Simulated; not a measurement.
# Geometry relaxation of SiNH3F

The run: geometry relaxation of SiNH3F, multiplicity 2. Method and program: PBE0/def2-SVP, UKS.

Figures and captions count atoms from 1; the log counts them from 0 in places.

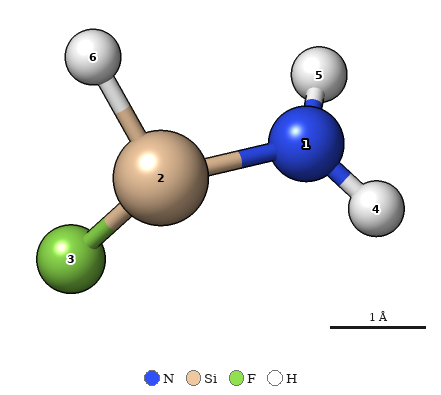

*The starting structure (ball-and-stick view, seen at a tilt; atoms are numbered from 1 in the order of the input).*

Bond lengths as drawn: F–Si 1.60 Å, H–N 1.01 Å, H–Si 1.48 Å and N–Si 1.70 Å.

### The input
```yaml
crystal:
  periodic: [false, false, false]
  atoms:
    - {symbol: "N", position_ang: [-0.761500, 0.339000, -0.625200]}
    - {symbol: Si, position_ang: [0.531100, -0.115700, 0.373400]}
    - {symbol: F, position_ang: [0.515100, -1.653900, 0.829800]}
    - {symbol: H, position_ang: [-0.786600, 0.105100, -1.603600]}
    - {symbol: H, position_ang: [-1.682200, 0.513500, -0.258400]}
    - {symbol: H, position_ang: [0.455900, 0.676200, 1.620700]}
basis:
  gaussian:
    orbitals: def2-SVP
relax: {}
hamiltonian:
  xc: {name: PBE0}
magnetization:
  spin_polarized: true
  initial_magnetization: 1
```

Hardware: 1 thread of Arm Neoverse V1, 24 GiB of memory available, shared host.

Launch command:
```bash
dft run input.yaml --threads 1 --pin off --max-ram 3480MiB --events-out events.jsonl --progress --plain --runs-dir runs
```

### Output
```
The last accepted step is kept in runs//last_step.txt (removed where the run ends without a failure and the disk answers)
Functional definition: PBE0
  name "PBE0"
  parameter a = 0.25
  parameter kappa = 0.804
  parameter beta = 0.06672455060314922
  exchange = (1 - a)*pbe_x(kappa = kappa, mu = beta*pi^2/3) + a*exact_x
  correlation = pbe_c(beta = beta)
631 factors; integrals over basis functions are off by at most 4.3e-4 eV
mean field evaluation 1: about -12115.0134 eV, gradient 3.9e1 eV
mean field evaluation 2: about -12108.2046 eV, gradient 5.4e1 eV
mean field evaluation 4: about -12120.5402 eV, gradient 2.0e0 eV
mean field evaluation 8: about -12120.5619 eV, gradient 2.7e-2 eV
mean field evaluation 16: about -12120.5619 eV, gradient 4.1e-5 eV
mean field -12120.56194629 eV, -445.4224359141 hartree, gradient 4.1e-5 eV, S^2 0.751240; 0 other end points of the search recorded, 0 dependent functions left out
the calculation of the forces begins
reference -12120.56196893 eV, -445.4224367463 hartree; 17, 16 occupied and 44, 45 virtual orbitals, 631 factors
relax step   1: F+E_penalty+E_count = -12120.56194629 eV  Δ(F+E_penalty+E_count) = +0.000e0 eV  max|allowed force component| = 1.104e0 eV/Å  Δτ_max = 0.0000 Å  (26 SCF iters, accepted)
these checks for a lower state are left out or cut short: starts, cluster_reference, orbital_swaps, neighbouring_geometries, increment
631 factors; integrals over basis functions are off by at most 4.4e-4 eV
mean field -12120.58464563 eV, -445.4232700997 hartree, gradient 5.8e-5 eV, S^2 0.751261; 0 other end points of the search recorded, 0 dependent functions left out
[... from here on the field's lines of each further geometry are left out, up to the last ...]
relax step   2: F+E_penalty+E_count = -12120.58464563 eV  Δ(F+E_penalty+E_count) = -2.270e-2 eV  max|allowed force component| = 6.274e-1 eV/Å  Δτ_max = 0.0272 Å  (27 SCF iters, accepted)
relax step   3: F+E_penalty+E_count = -12120.59559396 eV  Δ(F+E_penalty+E_count) = -1.095e-2 eV  max|allowed force component| = 1.328e-1 eV/Å  Δτ_max = 0.0550 Å  (27 SCF iters, accepted)
relax step   4: F+E_penalty+E_count = -12120.59757915 eV  Δ(F+E_penalty+E_count) = -1.985e-3 eV  max|allowed force component| = 1.932e-1 eV/Å  Δτ_max = 0.1140 Å  (30 SCF iters, accepted)
relax step   5: F+E_penalty+E_count = -12120.60048837 eV  Δ(F+E_penalty+E_count) = -2.909e-3 eV  max|allowed force component| = 1.118e-1 eV/Å  Δτ_max = 0.0317 Å  (27 SCF iters, accepted)
relax step   6: F+E_penalty+E_count = -12120.60116107 eV  Δ(F+E_penalty+E_count) = -6.727e-4 eV  max|allowed force component| = 7.310e-2 eV/Å  Δτ_max = 0.0075 Å  (25 SCF iters, accepted)
relax step   7: F+E_penalty+E_count = -12120.60184461 eV  Δ(F+E_penalty+E_count) = -6.835e-4 eV  max|allowed force component| = 3.724e-2 eV/Å  Δτ_max = 0.0237 Å  (26 SCF iters, accepted)
relax step   8: F+E_penalty+E_count = -12120.60152143 eV  Δ(F+E_penalty+E_count) = +3.232e-4 eV  max|allowed force component| = 1.041e-1 eV/Å  Δτ_max = 0.0296 Å  (26 SCF iters, rejected (line search))
relax step   9: F+E_penalty+E_count = -12120.60215584 eV  Δ(F+E_penalty+E_count) = -3.112e-4 eV  max|allowed force component| = 1.354e-2 eV/Å  Δτ_max = 0.0145 Å  (27 SCF iters, accepted)
relax step  10: F+E_penalty+E_count = -12120.60232834 eV  Δ(F+E_penalty+E_count) = -1.725e-4 eV  max|allowed force component| = 1.045e-1 eV/Å  Δτ_max = 0.0391 Å  (26 SCF iters, accepted)
relax step  11: F+E_penalty+E_count = -12120.60249660 eV  Δ(F+E_penalty+E_count) = -1.683e-4 eV  max|allowed force component| = 5.426e-2 eV/Å  Δτ_max = 0.0063 Å  (24 SCF iters, accepted)
relax step  12: F+E_penalty+E_count = -12120.60265598 eV  Δ(F+E_penalty+E_count) = -1.594e-4 eV  max|allowed force component| = 2.306e-2 eV/Å  Δτ_max = 0.0138 Å  (27 SCF iters, accepted)
relax step  13: F+E_penalty+E_count = -12120.60293680 eV  Δ(F+E_penalty+E_count) = -2.808e-4 eV  max|allowed force component| = 4.500e-2 eV/Å  Δτ_max = 0.0401 Å  (26 SCF iters, accepted)
relax step  14: F+E_penalty+E_count = -12120.60298646 eV  Δ(F+E_penalty+E_count) = -4.967e-5 eV  max|allowed force component| = 1.087e-1 eV/Å  Δτ_max = 0.0387 Å  (26 SCF iters, accepted)
relax step  15: F+E_penalty+E_count = -12120.60315705 eV  Δ(F+E_penalty+E_count) = -1.706e-4 eV  max|allowed force component| = 4.810e-2 eV/Å  Δτ_max = 0.0015 Å  (22 SCF iters, accepted)
relax step  16: F+E_penalty+E_count = -12120.60321265 eV  Δ(F+E_penalty+E_count) = -5.561e-5 eV  max|allowed force component| = 2.059e-2 eV/Å  Δτ_max = 0.0071 Å  (25 SCF iters, accepted)
relax step  17: F+E_penalty+E_count = -12120.60328423 eV  Δ(F+E_penalty+E_count) = -7.157e-5 eV  max|allowed force component| = 1.184e-2 eV/Å  Δτ_max = 0.0124 Å  (25 SCF iters, accepted)
relax step  18: F+E_penalty+E_count = -12120.60333988 eV  Δ(F+E_penalty+E_count) = -5.565e-5 eV  max|allowed force component| = 1.863e-2 eV/Å  Δτ_max = 0.0225 Å  (27 SCF iters, accepted)
relax step  19: F+E_penalty+E_count = -12120.60336708 eV  Δ(F+E_penalty+E_count) = -2.720e-5 eV  max|allowed force component| = 1.383e-2 eV/Å  Δτ_max = 0.0068 Å  (25 SCF iters, accepted)
the calculation of the forces begins
reference -12120.60340988 eV, -445.4239596730 hartree; 17, 16 occupied and 44, 45 virtual orbitals, 631 factors
relax step  20: F+E_penalty+E_count = -12120.60338754 eV  Δ(F+E_penalty+E_count) = -2.046e-5 eV  max|allowed force component| = 6.278e-3 eV/Å  Δτ_max = 0.0096 Å  (26 SCF iters, accepted)
631 factors; integrals over basis functions are off by at most 4.5e-4 eV
mean field evaluation 128: about -12120.6034 eV, gradient 3.0e-2 eV
```

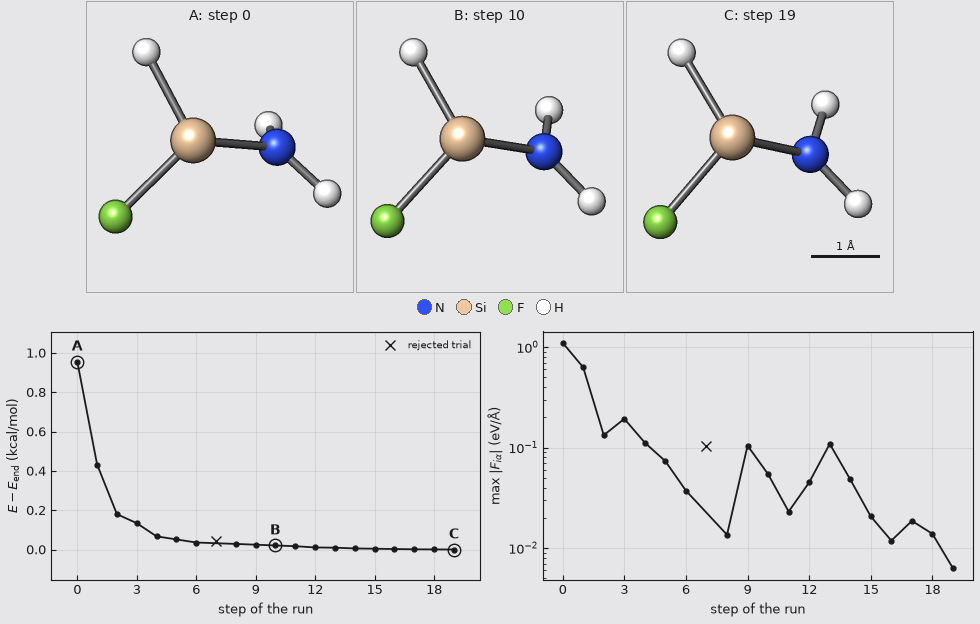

*Frames of the relaxation (ball-and-stick view, seen at a tilt) above the curves, on which the letters mark them (the first geometry is step 0 here and step 1 in the log).*

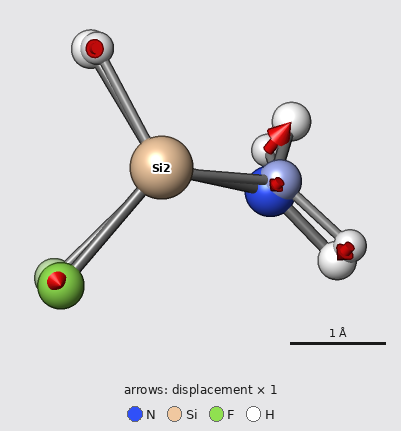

*Start (faint) and end (solid) with the displacements as red arrows, at true length (ball-and-stick view, seen at a tilt). The two geometries are laid on each other by the best rigid fit.*

Over 19 geometry steps the energy falls by 0.96 kcal/mol. The largest force component goes from 1.1 to 0.0063 eV/Å. The line search rejected the trial step at point 7 (counted from 0) and went back. The atom that moves furthest after the best rigid fit is H5 (0.44 Å). Largest moves by element: H 0.44 Å, F 0.24 Å, N 0.17 Å, Si 0.05 Å. Among the contacts that change: Si2–F3 1.605 → 1.635 Å, Si2–H6 1.479 → 1.500 Å, N1–Si2 1.696 → 1.715 Å, N1–H4 1.006 → 1.013 Å. Among the angles that change: N1–Si2–F3 114.6° → 110.5°, F3–Si2–H6 105.8° → 108.6°, N1–Si2–H6 108.3° → 105.7°. (Atoms are counted from 1 in the order of the input.)

```
mean field -12120.60338754 eV, -445.4239588521 hartree, gradient 1.0e-5 eV, S^2 0.751587; 1 other end points of the search recorded, 0 dependent functions left out
the calculation of the forces begins
reference -12120.60340988 eV, -445.4239596730 hartree; 17, 16 occupied and 44, 45 virtual orbitals, 631 factors
Total energy: -12120.60340988 eV, -445.4239596730 hartree
Atom 0 at    -0.835062     0.195083    -0.580347 Å, force    -0.002161     0.004363     0.006278 eV/Å
Atom 1 at     0.542423    -0.082302     0.403783 Å, force     0.001625    -0.000445    -0.001083 eV/Å
Atom 2 at     0.719508    -1.679587     0.705494 Å, force    -0.000908     0.000687    -0.000544 eV/Å
Atom 3 at    -0.902786    -0.098184    -1.547361 Å, force    -0.000619     0.000086    -0.000549 eV/Å
Atom 4 at    -1.516802     0.906734    -0.343668 Å, force     0.002523    -0.004347    -0.004149 eV/Å
Atom 5 at     0.264519     0.622456     1.698800 Å, force    -0.000459    -0.000345     0.000048 eV/Å
Dipole moment:    -0.262057     0.398254    -0.286773 e Å
```

### Trajectory as extended XYZ (Å, eV, eV/Å), 17 of the 20 frames kept, from step=1 to step=20
```
6
Properties=species:S:1:pos:R:3:forces:R:3 step=1 energy=-12120.56195
N    -0.7615    0.3390   -0.6252   -0.0031   0.0859  -0.1456
Si    0.5311   -0.1157    0.3734    0.4605   0.8051  -0.2371
F     0.5151   -1.6539    0.8298   -0.0033  -1.1038   0.2926
H    -0.7866    0.1051   -1.6036   -0.0262  -0.0828  -0.3018
H    -1.6822    0.5135   -0.2584   -0.3937   0.1265   0.1367
H     0.4559    0.6762    1.6207   -0.0342   0.1691   0.2552
6
Properties=species:S:1:pos:R:3:forces:R:3 step=2 energy=-12120.58465
N    -0.7637    0.3360   -0.6293   -0.1192   0.0358  -0.0850
Si    0.5366   -0.1146    0.3755    0.2256   0.5341  -0.0904
F     0.5317   -1.6685    0.8265   -0.0008  -0.6274   0.1577
H    -0.7948    0.0911   -1.6102   -0.0211  -0.0316  -0.0531
H    -1.6859    0.5404   -0.2607   -0.0543   0.0502   0.0076
H     0.4479    0.6799    1.6349   -0.0302   0.0389   0.0632
6
Properties=species:S:1:pos:R:3:forces:R:3 step=3 energy=-12120.59559
N    -0.7640    0.3333   -0.6331   -0.0806  -0.0210  -0.0044
Si    0.5462   -0.1077    0.3772   -0.0377   0.0306   0.0558
F     0.5615   -1.6864    0.8148    0.0052   0.0125  -0.0317
H    -0.8135    0.0550   -1.6073   -0.0162   0.0088   0.0723
H    -1.6758    0.5944   -0.2633    0.1328  -0.0117  -0.0514
H     0.4175    0.6755    1.6484   -0.0034  -0.0193  -0.0405
6
Properties=species:S:1:pos:R:3:forces:R:3 step=5 energy=-12120.60049
N    -0.7632    0.2971   -0.6299   -0.0835   0.0513   0.0580
Si    0.5531   -0.0902    0.3915   -0.0115  -0.1118  -0.0395
F     0.6183   -1.6860    0.7598    0.0328   0.0411   0.0028
H    -0.8629   -0.0333   -1.5818    0.0272   0.0066   0.0149
H    -1.6140    0.7222   -0.2746    0.0500  -0.0119  -0.0414
H     0.3404    0.6545    1.6717   -0.0149   0.0246   0.0052
6
Properties=species:S:1:pos:R:3:forces:R:3 step=6 energy=-12120.60116
N    -0.7663    0.2947   -0.6281   -0.0731   0.0318   0.0563
Si    0.5510   -0.0956    0.3910   -0.0022  -0.0527  -0.0283
F     0.6232   -1.6895    0.7642    0.0117   0.0355   0.0032
H    -0.8603   -0.0266   -1.5837    0.0129   0.0066   0.0149
H    -1.6160    0.7238   -0.2745    0.0592  -0.0204  -0.0452
H     0.3402    0.6574    1.6677   -0.0086  -0.0009  -0.0010
6
Properties=species:S:1:pos:R:3:forces:R:3 step=7 energy=-12120.60184
N    -0.7784    0.2760   -0.6201    0.0236  -0.0009   0.0026
Si    0.5510   -0.0985    0.3884   -0.0372  -0.0299   0.0113
F     0.6347   -1.6893    0.7685    0.0196   0.0136  -0.0088
H    -0.8588   -0.0195   -1.5846   -0.0099  -0.0022  -0.0042
H    -1.6117    0.7416   -0.2799   -0.0039   0.0112  -0.0071
H     0.3350    0.6541    1.6644    0.0078   0.0082   0.0063
6
Properties=species:S:1:pos:R:3:forces:R:3 step=8 energy=-12120.60152 accepted=F
N    -0.7802    0.2771   -0.6213   -0.0475  -0.0174   0.0362
Si    0.5430   -0.0988    0.3942    0.1041   0.0228  -0.0227
F     0.6536   -1.6906    0.7600   -0.0409  -0.0025  -0.0021
H    -0.8697   -0.0388   -1.5788    0.0121   0.0045  -0.0009
H    -1.6040    0.7675   -0.2921    0.0060  -0.0052  -0.0035
H     0.3292    0.6478    1.6746   -0.0337  -0.0022  -0.0070
6
Properties=species:S:1:pos:R:3:forces:R:3 step=9 energy=-12120.60216
N    -0.7816    0.2710   -0.6184   -0.0104   0.0039   0.0070
Si    0.5486   -0.0992    0.3903    0.0009  -0.0075   0.0039
F     0.6433   -1.6901    0.7656    0.0034   0.0052  -0.0044
H    -0.8620   -0.0244   -1.5831   -0.0052  -0.0014   0.0005
H    -1.6077    0.7546   -0.2847    0.0135  -0.0015  -0.0097
H     0.3313    0.6524    1.6670   -0.0022   0.0013   0.0028
6
Properties=species:S:1:pos:R:3:forces:R:3 step=11 energy=-12120.60250
N    -0.7892    0.2576   -0.6130   -0.0543   0.0159   0.0040
Si    0.5473   -0.0978    0.3927    0.0233   0.0012   0.0107
F     0.6614   -1.6895    0.7570   -0.0081   0.0015  -0.0081
H    -0.8715   -0.0387   -1.5774    0.0030  -0.0010   0.0013
H    -1.5939    0.7869   -0.2951    0.0412  -0.0220  -0.0090
H     0.3177    0.6457    1.6725   -0.0052   0.0043   0.0010
6
Properties=species:S:1:pos:R:3:forces:R:3 step=12 energy=-12120.60266
N    -0.7933    0.2507   -0.6099   -0.0073  -0.0144  -0.0231
Si    0.5476   -0.0970    0.3934    0.0090   0.0038   0.0109
F     0.6672   -1.6891    0.7535   -0.0049   0.0002  -0.0080
H    -0.8748   -0.0425   -1.5754    0.0053  -0.0013   0.0071
H    -1.5868    0.7982   -0.2986   -0.0013   0.0078   0.0115
H     0.3118    0.6439    1.6738   -0.0009   0.0038   0.0016
6
Properties=species:S:1:pos:R:3:forces:R:3 step=13 energy=-12120.60294
N    -0.8043    0.2324   -0.6019   -0.0450   0.0177  -0.0092
Si    0.5472   -0.0940    0.3964    0.0005   0.0048   0.0079
F     0.6840   -1.6878    0.7411   -0.0034   0.0033  -0.0051
H    -0.8836   -0.0570   -1.5688    0.0090  -0.0038   0.0073
H    -1.5682    0.8319   -0.3099    0.0374  -0.0211  -0.0001
H     0.2966    0.6387    1.6798    0.0016  -0.0009  -0.0008
6
Properties=species:S:1:pos:R:3:forces:R:3 step=14 energy=-12120.60299
N    -0.8154    0.2151   -0.5943   -0.1087   0.0830   0.0290
Si    0.5458   -0.0907    0.3997    0.0065  -0.0043  -0.0010
F     0.6999   -1.6860    0.7287   -0.0058   0.0143  -0.0025
H    -0.8924   -0.0712   -1.5624    0.0130  -0.0080   0.0030
H    -1.5484    0.8633   -0.3211    0.0952  -0.0786  -0.0264
H     0.2824    0.6337    1.6861   -0.0002  -0.0065  -0.0021
6
Properties=species:S:1:pos:R:3:forces:R:3 step=15 energy=-12120.60316
N    -0.8158    0.2154   -0.5942   -0.0481   0.0322   0.0068
Si    0.5460   -0.0900    0.3987    0.0021  -0.0090   0.0095
F     0.6994   -1.6850    0.7292   -0.0016   0.0091  -0.0072
H    -0.8925   -0.0715   -1.5621    0.0080  -0.0051   0.0010
H    -1.5471    0.8628   -0.3207    0.0369  -0.0290  -0.0096
H     0.2818    0.6324    1.6858    0.0027   0.0017  -0.0004
6
Properties=species:S:1:pos:R:3:forces:R:3 step=16 energy=-12120.60321
N    -0.8191    0.2127   -0.5927    0.0007  -0.0073   0.0052
Si    0.5440   -0.0892    0.4003    0.0206  -0.0039  -0.0073
F     0.7020   -1.6846    0.7255   -0.0067   0.0064  -0.0007
H    -0.8931   -0.0747   -1.5607    0.0044  -0.0027   0.0013
H    -1.5432    0.8678   -0.3238   -0.0121   0.0102   0.0013
H     0.2812    0.6322    1.6882   -0.0069  -0.0026   0.0003
6
Properties=species:S:1:pos:R:3:forces:R:3 step=18 energy=-12120.60334
N    -0.8291    0.2007   -0.5845   -0.0133   0.0174   0.0160
Si    0.5441   -0.0844    0.4020   -0.0058  -0.0017   0.0037
F     0.7137   -1.6811    0.7120    0.0023  -0.0001  -0.0019
H    -0.9000   -0.0913   -1.5515   -0.0036   0.0020  -0.0043
H    -1.5247    0.8950   -0.3354    0.0161  -0.0186  -0.0151
H     0.2677    0.6255    1.6942    0.0044   0.0010   0.0015
6
Properties=species:S:1:pos:R:3:forces:R:3 step=19 energy=-12120.60337
N    -0.8317    0.1982   -0.5829   -0.0074   0.0115   0.0138
Si    0.5433   -0.0836    0.4028   -0.0013  -0.0009   0.0007
F     0.7162   -1.6805    0.7093    0.0005   0.0002  -0.0010
H    -0.9011   -0.0941   -1.5499   -0.0029   0.0015  -0.0032
H    -1.5214    0.8999   -0.3388    0.0094  -0.0124  -0.0112
H     0.2664    0.6243    1.6961    0.0017   0.0001   0.0009
6
Properties=species:S:1:pos:R:3:forces:R:3 step=20 energy=-12120.60339
N    -0.8351    0.1951   -0.5803   -0.0022   0.0044   0.0063
Si    0.5424   -0.0823    0.4038    0.0016  -0.0004  -0.0011
F     0.7195   -1.6796    0.7055   -0.0009   0.0007  -0.0005
H    -0.9028   -0.0982   -1.5474   -0.0006   0.0001  -0.0005
H    -1.5168    0.9067   -0.3437    0.0025  -0.0043  -0.0041
H     0.2645    0.6225    1.6988   -0.0005  -0.0003   0.0000
```

### Summary

| quantity | value |
| --- | --- |
| outcome | converged |
| total energy | −445.423960 hartree |
| basis functions | 61 |
| largest force | 0.008 eV/Å |
| ⟨S²⟩ | 0.752 |
| SCF solution under orbital rotations | stable |
| dipole moment | 2.67 D |
| wall time | 50 s |
| peak memory | 0.14 GiB |
